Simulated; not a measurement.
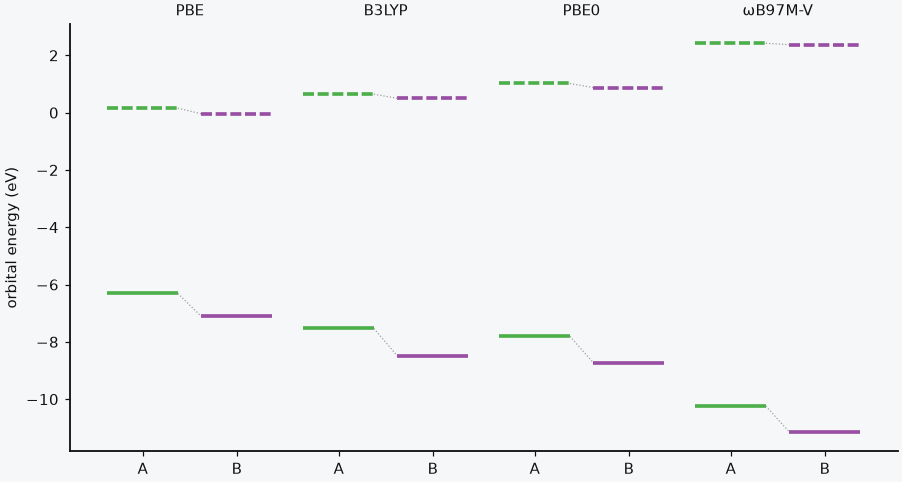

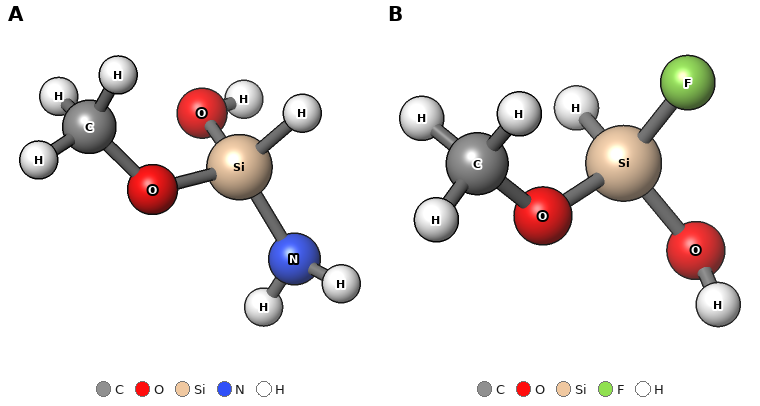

One change: A, CH₇NO₂Si (SMILES CO[Si@@H](N)O), becomes B, CH₅FO₂Si (SMILES CO[Si@H](O)F). NH₂ on Si is replaced by F. HOMO (solid) and LUMO (dashed) computed in def2-TZVPP at PBE0-D4/def2-TZVP geometries, both minima by their frequencies, gas phase. Empty levels above zero depend strongly on the basis.

What does the change do to HOMO and LUMO?

PBE: the HOMO falls by 0.80 eV, the LUMO falls by 0.20 eV, and the separation goes from 6.47 to 7.07 eV. B3LYP: the HOMO falls by 0.96 eV, the LUMO falls by 0.15 eV, and the separation goes from 8.18 to 8.99 eV. PBE0: the HOMO falls by 0.93 eV, the LUMO falls by 0.14 eV, and the separation goes from 8.82 to 9.60 eV. ωB97M-V: the HOMO falls by 0.91 eV, the LUMO falls by 0.05 eV, and the separation goes from 12.66 to 13.52 eV.

Do the functionals agree on the effect?

They agree on the direction for both levels; the HOMO shift lies between −0.96 and −0.80 eV and the LUMO shift between −0.20 and −0.05 eV, while the separations themselves differ by up to 6.4 eV between functionals.

Caveats: one conformer of each flexible molecule.
